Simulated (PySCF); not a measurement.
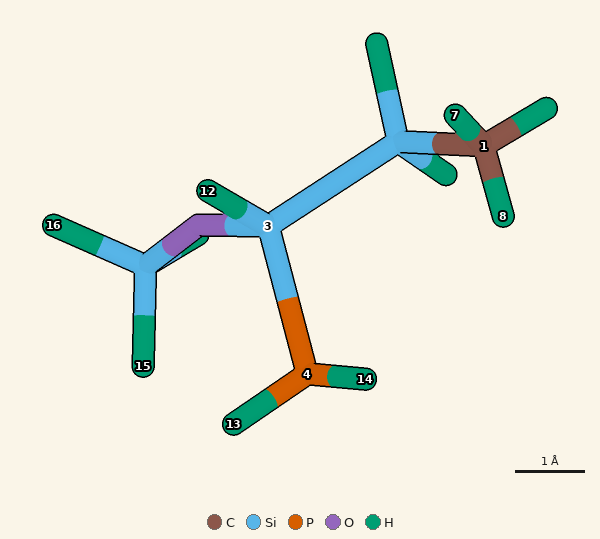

Fig. 1: The input geometry (stick view, seen at a tilt; atoms are numbered from 1 in the order of the input). Bond lengths as drawn: C–H 1.09 Å, C–Si 1.90 Å, H–P 1.38 Å, H–Si 1.46 to 1.47 Å, O–Si 1.62 to 1.63 Å, P–Si 2.23 Å and Si–Si 2.32 Å.

# NMR shielding calculation, with input and output: CH$_{11}$OPSi$_{3}$

CH$_{11}$OPSi$_{3}$, SMILES C[SiH2][Si@H](P)O[SiH3], computed with GIAO CAM-B3LYP/pcSseg-1 NMR shielding, non-relativistic, gas phase (PySCF 2.14.0).

The geometry comes from this level: GFN2-xTB, coordinate held. Figures and captions count atoms from 1; the log counts them from 0 in places.

### The input
```
{"job": {"kind": "nmr", "xc": "CAM-B3LYP", "basis": "pcSseg-1", "every": 1, "pop": false}, "charge": 0, "multiplicity": 1}
C      3.029939     0.032769    -0.283679
Si     1.325054     0.140407    -1.119894
Si    -0.297685     0.495863     0.496525
P     -0.376617    -1.266903     1.867615
O     -1.746175     0.514119    -0.241187
Si    -3.198836    -0.049266    -0.681977
H      3.281736     0.958331     0.226873
H      3.060941    -0.767126     0.451562
H      3.813434    -0.161622    -1.008811
H      1.139253    -1.092113    -1.906493
H      1.386063     1.235079    -2.103954
H     -0.320709     1.791286     1.199800
H     -1.234716    -1.029161     2.917663
H      0.823300    -1.323045     2.537110
H     -3.630136    -1.055130     0.286616
H     -4.058969     1.131152    -0.668599
H     -3.022109    -0.615042    -2.017302
```

The first line tells a small driver script what to run in PySCF; the rest is the geometry in Å.

Hardware: 1 CPU thread, shared host.

Command:
```bash
OMP_NUM_THREADS=1 python <driver script> task.json out
```

### What the program printed
```
coarse grid: 15488 points
cycle   1  E = -1329.5923100740  dE =  3.033e-01  |g| = 8.301e-01  |ddm| = 3.628e+00
cycle   2  E = -1329.4934853583  dE =  9.882e-02  |g| = 1.136e+00  |ddm| = 1.495e+00
cycle   3  E = -1329.7203875266  dE = -2.269e-01  |g| = 8.363e-02  |ddm| = 9.759e-01
cycle   4  E = -1329.7217031875  dE = -1.316e-03  |g| = 3.804e-02  |ddm| = 1.123e-01
cycle   5  E = -1329.7220570744  dE = -3.539e-04  |g| = 5.485e-03  |ddm| = 3.598e-02
cycle   6  E = -1329.7220651763  dE = -8.102e-06  |g| = 1.499e-03  |ddm| = 7.674e-03
final grid: 129216 points
cycle   7  E = -1329.7645855608  dE = -1.123e-05  |g| = 3.674e-03  |ddm| = 1.000e-02
cycle   8  E = -1329.7645856763  dE = -1.155e-07  |g| = 3.642e-03  |ddm| = 5.158e-03
cycle   9  E = -1329.7645885352  dE = -2.859e-06  |g| = 4.591e-04  |ddm| = 2.609e-03
cycle  10  E = -1329.7645885696  dE = -3.437e-08  |g| = 1.187e-04  |ddm| = 4.455e-04
cycle  11  E = -1329.7645885724  dE = -2.806e-09  |g| = 3.486e-05  |ddm| = 1.295e-04
cycle  12  E = -1329.7645885727  dE = -3.092e-10  |g| = 4.987e-06  |ddm| = 5.141e-05
```

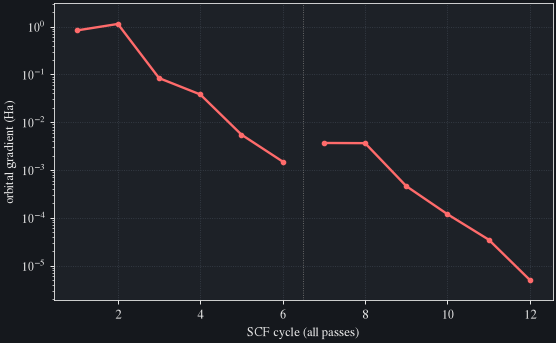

Fig. 2: Convergence of the self-consistent field: orbital gradient against the SCF cycle. The dotted line marks the change from a coarse to the final integration grid. The first 6 cycles use a coarse grid, the final grid takes over at cycle 7, and the field converges after 12 cycles in all.

```
converged SCF energy = -1329.7645885727

GIAO shielding tensors (ppm)
atom      isotropic    diamagn.    paramagn.     s11        s22        s33       span
  0 C      196.534     251.931     -55.397    190.529    197.610    201.463     10.934
  1 Si     419.459     881.422    -461.963    394.314    406.395    457.668     63.354
  2 Si     349.254     879.994    -530.739    291.636    336.408    419.719    128.082
  3 P      562.881     970.399    -407.518    504.937    571.418    612.288    107.351
  4 O      333.565     400.983     -67.418    238.574    361.740    400.381    161.807
  5 Si     388.170     880.005    -491.835    351.712    356.804    455.993    104.281
  6 H       31.981      30.698       1.283     27.515     29.377     39.049     11.534
  7 H       32.092      32.057       0.035     26.802     31.016     38.459     11.657
  8 H       31.549      28.093       3.456     26.546     28.169     39.931     13.385
  9 H       27.754      31.100      -3.346     24.663     26.315     32.283      7.620
 10 H       27.818      30.569      -2.751     24.259     26.242     32.952      8.692
 11 H       25.455      30.087      -4.632     22.409     24.331     29.626      7.218
 12 H       29.783      31.559      -1.776     24.368     27.200     37.782     13.414
 13 H       30.280      32.337      -2.057     24.774     28.293     37.773     12.999
 14 H       26.835      29.804      -2.969     22.791     26.468     31.247      8.456
 15 H       26.852      28.754      -1.901     23.168     24.969     32.420      9.252
 16 H       26.839      29.899      -3.060     23.068     25.459     31.990      8.922
```

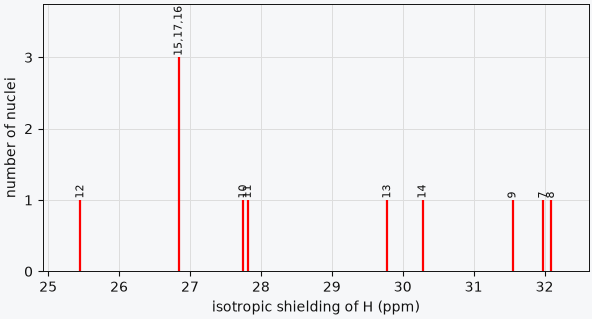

Fig. 3: Isotropic shieldings of the hydrogen nuclei in this fixed geometry, labelled by atom number; shielding grows to the right, so chemical shift grows to the left. The least shielded is H12 (25.5 ppm), the most shielded H8 (32.1 ppm).

### Results in brief

| quantity | value |
| --- | --- |
| outcome | converged |
| total energy | −1329.764589 hartree |
| HOMO | −8.05 eV |
| LUMO | 0.31 eV |
| dipole moment | 0.92 D |
| isotropic shielding, C | 196.5 ppm |
| isotropic shielding, Si | 349.3 to 419.5 ppm |
| isotropic shielding, P | 562.9 ppm |
| isotropic shielding, O | 333.6 ppm |
| isotropic shielding, H | 25.5 to 32.1 ppm |
| wall time | 31 s |
| peak memory | 1.1 GiB |

Hardware: one thread of Arm Neoverse V2. The machine was shared with other jobs.
